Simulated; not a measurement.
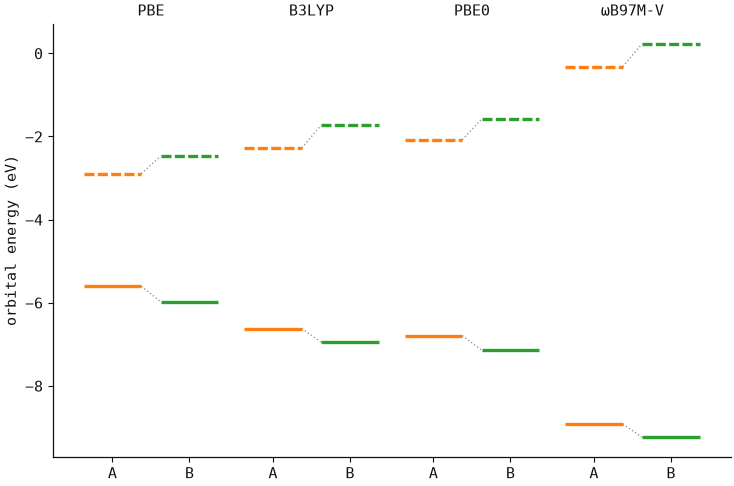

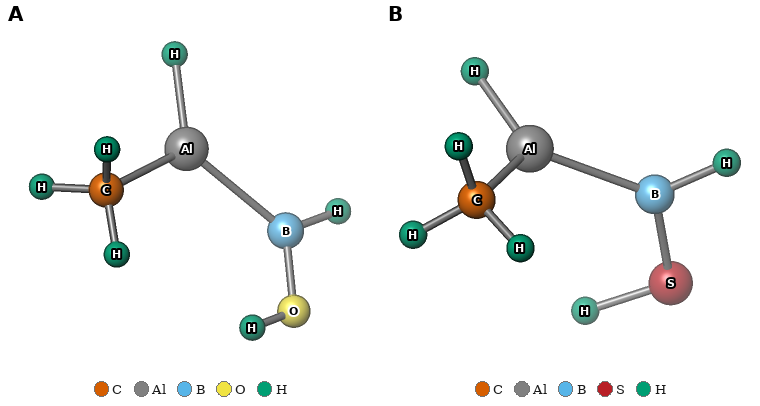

One change: A, CH₆AlBO (SMILES [CH3][AlH][BH]O), becomes B, CH₆AlBS (SMILES [CH3][AlH][BH]S). OH on B is replaced by SH. HOMO (solid) and LUMO (dashed) computed in def2-TZVPP at PBE0-D4/def2-TZVP geometries, both minima by their frequencies, gas phase. Empty levels above zero depend strongly on the basis.

**What does the change do to HOMO and LUMO?**

PBE: the HOMO falls by 0.37 eV, the LUMO rises by 0.42 eV, and the separation goes from 2.71 to 3.50 eV. B3LYP: the HOMO falls by 0.33 eV, the LUMO rises by 0.55 eV, and the separation goes from 4.35 to 5.22 eV. PBE0: the HOMO falls by 0.35 eV, the LUMO rises by 0.49 eV, and the separation goes from 4.71 to 5.55 eV. ωB97M-V: the HOMO falls by 0.31 eV, the LUMO rises by 0.55 eV, and the separation goes from 8.60 to 9.47 eV.

**Do the functionals agree on the effect?**

They agree on the direction for both levels; the HOMO shift lies between −0.37 and −0.31 eV and the LUMO shift between 0.42 and 0.55 eV, while the separations themselves differ by up to 6.0 eV between functionals.

Known limits of this run: one conformer of each flexible molecule.
